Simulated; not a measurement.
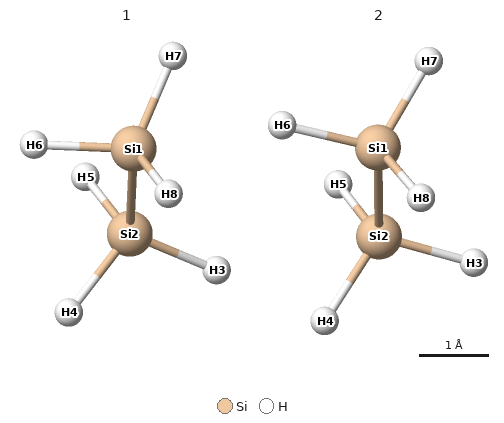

Two geometries of Si₂H₆, drawn at one scale. One is the start of a relaxation, the other its converged end. A ball-and-stick model, seen from a free direction.

Method: RKS r2SCANh/def2-SVP. Set-up: no spin polarisation; force threshold 0.03 eV/Å; at most 50 steps.

Which geometry has the lower energy?

Structure 2 is the relaxed one. The run was meant to prepare an end point of a later path (reaction) calculation, from a guessed geometry; whether the relaxed structure still is that end point isn't judged here. The energy falls by 21.1 kJ/mol in 3 geometry steps. The largest force component goes from 1.4 to 0.015 eV/Å. The atom that moves furthest after the best rigid fit is H6 (0.48 Å). Largest moves by element: H 0.48 Å, Si 0.11 Å. Some distances before and after: Si1–Si2 2.243 → 2.345 Å, Si1–H6 1.465 → 1.492 Å, Si1–H7 1.487 → 1.492 Å. Bond angles that change, for instance: Si2–Si1–H6 90.1° → 109.6°, Si1–Si2–H3 119.2° → 110.8°, Si2–Si1–H8 116.5° → 110.5°. The run took 13 s on 1 thread of Arm Neoverse V1, on a shared host, peak memory 0.13 GiB.
